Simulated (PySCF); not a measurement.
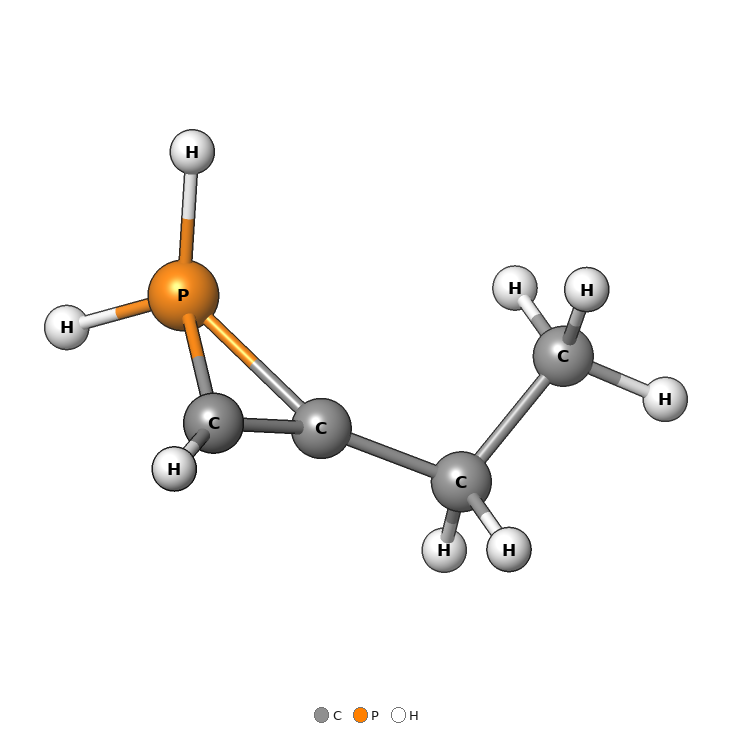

Charge +1, singlet. The computed structure is the end point of a GFN2-xTB optimisation. No frequency run is at hand to confirm it as a minimum. Method: B3LYP/def2-SVPD, gas phase (PySCF 2.14.0). Excitations: vertical, linear response.

Give the LUMO energy (Kohn–Sham orbital) at this level.

Answer. −6.47 eV.

What is the mean static polarisability?

Answer. 63.8 bohr³.

Give the lowest vertical singlet excitation at this level.

Answer. 5.91 eV.

What is the HOMO energy (Kohn–Sham orbital)?

Answer. −13.61 eV.

The geometry is semi-empirical. Around P such bond lengths and angles can be off by a tenth of an ångström or more and by several degrees, and values that hang on the shape move with them.

Timing: the TDDFT B3LYP/def2-SVPD run behind this (13 atoms in its input) took 53 s on one thread (processor not recorded).
